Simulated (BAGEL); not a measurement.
# One shape, several levels: doublet C3H4BN+

Wanted: a comparison of 3 runs (UHF/STO-3G, ROHF/6-31G*, UHF/6-31G*) of doublet C3H4BN+. 

The results are computed with BAGEL 1.2.2.

1 further run of the same task is left out (set aside as unsound or not needed).

**1. Starting point**

C3H4BN+ has 9 atoms, charge +1, and is taken as a doublet. SMILES of the parent species: `C#C[BH2-][N+]#C`. The coordinates come from a GFN2-xTB relaxation. That shape belongs to the parent species and isn't relaxed for this state.

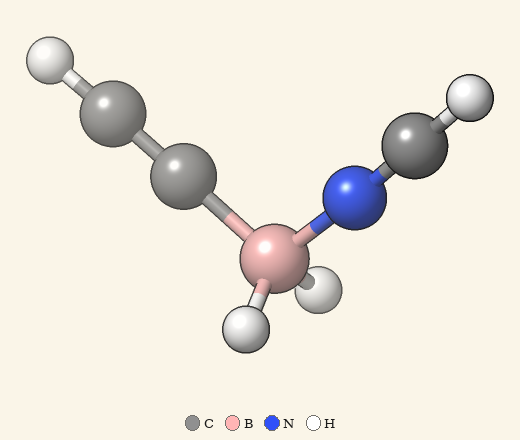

Viewed from a chosen angle; carbon grey, boron pink, nitrogen blue, hydrogen white.

**2. The energy at UHF/STO-3G (density fitting with qzvpp-jkfit) (run 1)**

Contents of job.json:

```json
{ "bagel": [

{
  "title": "molecule",
  "basis": "sto-3g",
  "df_basis": "qzvpp-jkfit",
  "angstrom": true,
  "geometry": [
    { "atom": "C", "xyz": [       1.555320,       1.017430,      -1.319610 ] },
    { "atom": "C", "xyz": [       0.968020,       0.186110,      -0.684250 ] },
    { "atom": "B", "xyz": [       0.216110,      -0.905720,       0.135550 ] },
    { "atom": "N", "xyz": [      -0.951460,      -0.224000,       0.682750 ] },
    { "atom": "C", "xyz": [      -1.846670,       0.368720,       1.086800 ] },
    { "atom": "H", "xyz": [       2.087220,       1.729830,      -1.882470 ] },
    { "atom": "H", "xyz": [       0.843520,      -1.294840,       1.072310 ] },
    { "atom": "H", "xyz": [      -0.203110,      -1.789210,      -0.547340 ] },
    { "atom": "H", "xyz": [      -2.668950,       0.911670,       1.456250 ] }
  ]
},

{ "title": "uhf", "charge": 1, "nopen": 1 },

{ "title": "print", "file": "orbitals.molden", "orbitals": true }

]}
```

Started as:

```
$ BAGEL_NUM_THREADS=1 BAGEL job.json > job.out
```

Output:

```text
* using 1 threads per process

  ===============================================================
  ===============================================================

  *** Geometry ***

  { "atom" : "C", "xyz" : [      2.939129,      1.922664,     -2.493701 ] },
  { "atom" : "C", "xyz" : [      1.829293,      0.351697,     -1.293045 ] },
  { "atom" : "B", "xyz" : [      0.408389,     -1.711563,      0.256152 ] },
  { "atom" : "N", "xyz" : [     -1.797999,     -0.423299,      1.290211 ] },
  { "atom" : "C", "xyz" : [     -3.489701,      0.696780,      2.053754 ] },
  { "atom" : "H", "xyz" : [      3.944274,      3.268905,     -3.557353 ] },
  { "atom" : "H", "xyz" : [      1.594022,     -2.446893,      2.026372 ] },
  { "atom" : "H", "xyz" : [     -0.383822,     -3.381117,     -1.034323 ] },
  { "atom" : "H", "xyz" : [     -5.043585,      1.722807,      2.751914 ] },

  Number of auxiliary basis functions:      449

  Since a DF basis is specified, we compute 2- and 3-index integrals:
    o Being stored without compression. Storage requirement is 0.003 GB

  Number of basis functions:       29
  Number of electrons      :       34

    * METHOD: MOLECULE                             0.14

  *** Open-shell HF ***

  === Nuclear Repulsion ===
   124.7514606009

      * DIIS with orbital gradients will be used.

  === UHF iteration (sto-3g) ===
      0       -192.18073488          0.03095913           0.03
      1       -192.24805799          0.01918888           0.03
      2       -192.25694629          0.01661237           0.03
      3       -192.26889734          0.00206736           0.03
      4       -192.27013704          0.00084989           0.03
      5       -192.27048821          0.00034020           0.03
[... 43 lines of this table left out ...]
     49       -192.27079509          0.00000001           0.03
     50       -192.27079509          0.00000001           0.03
    * SCF iteration converged.

    * S^2 (UHF) is 0.7735

    * Permanent dipole moment:
           (    0.392814,    -1.589728,     0.227920) a.u.

    * METHOD: UHF                                  1.57

    * METHOD: PRINT                                0.00

  ===============================================================
```

Wall time 1.9 s (1 thread of Arm Neoverse V2, shared host); peak memory 0.082 GiB.

**3. The energy at ROHF/6-31G(d) (density fitting with qzvpp-jkfit, spherical functions) (run 2)**

Contents of calc.json:

```json
{ "bagel": [

{
  "title": "molecule",
  "basis": "6-31gs.json",
  "df_basis": "qzvpp-jkfit",
  "angstrom": true,
  "geometry": [
    { "atom": "C", "xyz": [       1.555320,       1.017430,      -1.319610 ] },
    { "atom": "C", "xyz": [       0.968020,       0.186110,      -0.684250 ] },
    { "atom": "B", "xyz": [       0.216110,      -0.905720,       0.135550 ] },
    { "atom": "N", "xyz": [      -0.951460,      -0.224000,       0.682750 ] },
    { "atom": "C", "xyz": [      -1.846670,       0.368720,       1.086800 ] },
    { "atom": "H", "xyz": [       2.087220,       1.729830,      -1.882470 ] },
    { "atom": "H", "xyz": [       0.843520,      -1.294840,       1.072310 ] },
    { "atom": "H", "xyz": [      -0.203110,      -1.789210,      -0.547340 ] },
    { "atom": "H", "xyz": [      -2.668950,       0.911670,       1.456250 ] }
  ]
},

{ "title": "rohf", "charge": 1, "nopen": 1 },

{ "title": "print", "file": "orbitals.molden", "orbitals": true }

]}
```

The basis set 6-31G* is read from a file made from the Basis Set Exchange's data (not shown).

Started as:

```
$ BAGEL_NUM_THREADS=1 BAGEL calc.json > calc.out
```

Output:

```text
* using 1 threads per process

  ===============================================================
  ===============================================================

  *** Geometry ***

  { "atom" : "C", "xyz" : [      2.939129,      1.922664,     -2.493701 ] },
  { "atom" : "C", "xyz" : [      1.829293,      0.351697,     -1.293045 ] },
  { "atom" : "B", "xyz" : [      0.408389,     -1.711563,      0.256152 ] },
  { "atom" : "N", "xyz" : [     -1.797999,     -0.423299,      1.290211 ] },
  { "atom" : "C", "xyz" : [     -3.489701,      0.696780,      2.053754 ] },
  { "atom" : "H", "xyz" : [      3.944274,      3.268905,     -3.557353 ] },
  { "atom" : "H", "xyz" : [      1.594022,     -2.446893,      2.026372 ] },
  { "atom" : "H", "xyz" : [     -0.383822,     -3.381117,     -1.034323 ] },
  { "atom" : "H", "xyz" : [     -5.043585,      1.722807,      2.751914 ] },

  Number of auxiliary basis functions:      449

  Since a DF basis is specified, we compute 2- and 3-index integrals:
    o Being stored without compression. Storage requirement is 0.022 GB

  Number of basis functions:       78
  Number of electrons      :       34

    * METHOD: MOLECULE                             0.19

  *** Open-shell HF ***

  === Nuclear Repulsion ===
   124.7514606009

      * DIIS with orbital gradients will be used.

  === ROHF iteration (6-31gs.json) ===
      0       -194.47305130          0.03878655           0.09
      1       -194.57087983          0.03003797           0.09
      2       -194.59588515          0.02678312           0.10
      3       -194.65707547          0.00303541           0.09
      4       -194.66245914          0.00192398           0.10
      5       -194.66494270          0.00079889           0.10
[... 21 lines of this table left out ...]
     27       -194.66549052          0.00000001           0.10
     28       -194.66549052          0.00000001           0.10
    * SCF iteration converged.

    * S^2 (ROHF) is 0.7500

    * Permanent dipole moment:
           (    0.484723,    -1.724206,     0.208621) a.u.

    * METHOD: ROHF                                 2.90

    * METHOD: PRINT                                0.01

  ===============================================================
```

Run time: 3.3 s. Hardware: 1 thread of Arm Neoverse V2, shared host; peak memory 0.1 GiB.

**4. A single-point energy at UHF/6-31G(d) (density fitting with qzvpp-jkfit, spherical functions) (run 3)**

Contents of input.json:

```json
{ "bagel" : [

{
  "title" : "molecule",
  "basis" : "6-31gs.json",
  "df_basis" : "qzvpp-jkfit",
  "angstrom" : true,
  "geometry" : [
    { "atom" : "C", "xyz" : [    1.555320,    1.017430,   -1.319610 ] },
    { "atom" : "C", "xyz" : [    0.968020,    0.186110,   -0.684250 ] },
    { "atom" : "B", "xyz" : [    0.216110,   -0.905720,    0.135550 ] },
    { "atom" : "N", "xyz" : [   -0.951460,   -0.224000,    0.682750 ] },
    { "atom" : "C", "xyz" : [   -1.846670,    0.368720,    1.086800 ] },
    { "atom" : "H", "xyz" : [    2.087220,    1.729830,   -1.882470 ] },
    { "atom" : "H", "xyz" : [    0.843520,   -1.294840,    1.072310 ] },
    { "atom" : "H", "xyz" : [   -0.203110,   -1.789210,   -0.547340 ] },
    { "atom" : "H", "xyz" : [   -2.668950,    0.911670,    1.456250 ] }
  ]
},
{ "title" : "uhf", "charge" : 1, "nopen" : 1 },
{ "title" : "print", "file" : "orbitals.molden", "orbitals" : true }

]}
```

The basis set 6-31G* is read from a file made from the Basis Set Exchange's data (not shown).

Started as:

```
$ BAGEL_NUM_THREADS=1 BAGEL input.json > input.out
```

Output:

```text
* using 1 threads per process

  ===============================================================
  ===============================================================

  *** Geometry ***

  { "atom" : "C", "xyz" : [      2.939129,      1.922664,     -2.493701 ] },
  { "atom" : "C", "xyz" : [      1.829293,      0.351697,     -1.293045 ] },
  { "atom" : "B", "xyz" : [      0.408389,     -1.711563,      0.256152 ] },
  { "atom" : "N", "xyz" : [     -1.797999,     -0.423299,      1.290211 ] },
  { "atom" : "C", "xyz" : [     -3.489701,      0.696780,      2.053754 ] },
  { "atom" : "H", "xyz" : [      3.944274,      3.268905,     -3.557353 ] },
  { "atom" : "H", "xyz" : [      1.594022,     -2.446893,      2.026372 ] },
  { "atom" : "H", "xyz" : [     -0.383822,     -3.381117,     -1.034323 ] },
  { "atom" : "H", "xyz" : [     -5.043585,      1.722807,      2.751914 ] },

  Number of auxiliary basis functions:      449

  Since a DF basis is specified, we compute 2- and 3-index integrals:
    o Being stored without compression. Storage requirement is 0.022 GB

  Number of basis functions:       78
  Number of electrons      :       34

    * METHOD: MOLECULE                             0.19

  *** Open-shell HF ***

  === Nuclear Repulsion ===
   124.7514606009

      * DIIS with orbital gradients will be used.

  === UHF iteration (6-31gs.json) ===
      0       -194.47305130          0.03878655           0.09
      1       -194.57592332          0.03001328           0.09
      2       -194.60045227          0.02665671           0.09
      3       -194.66042323          0.00263204           0.09
      4       -194.66467255          0.00164454           0.09
      5       -194.66680840          0.00085482           0.09
[... 45 lines of this table left out ...]
     51       -194.66795805          0.00000001           0.09
     52       -194.66795805          0.00000001           0.09
    * SCF iteration converged.

    * S^2 (UHF) is 0.7594

    * Permanent dipole moment:
           (    0.494983,    -1.708847,     0.197281) a.u.

    * METHOD: UHF                                  5.12

    * METHOD: PRINT                                0.01

  ===============================================================
```

It took 5.7 s on 1 thread of Arm Neoverse V2, shared host; peak memory 0.1 GiB.

**5. The series**

```tsv
run	level	energy (Eh)	⟨S²⟩	wall time
1	UHF/STO-3G (density fitting with qzvpp-jkfit)	-192.270795	0.773	1.9 s
2	ROHF/6-31G* (density fitting with qzvpp-jkfit, spherical functions)	-194.665491	0.750	3.3 s
3	UHF/6-31G* (density fitting with qzvpp-jkfit, spherical functions)	-194.667958	0.759	5.7 s
```

**6. Results**

| quantity | value |
| --- | --- |
| run 3: total energy | -194.66796 Eh |
| run 3: ⟨S²⟩ | 0.759 |

**Reading.** In run 1 the basis is minimal, so the values are rough. All runs together took 11 s, the longest 5.7 s.
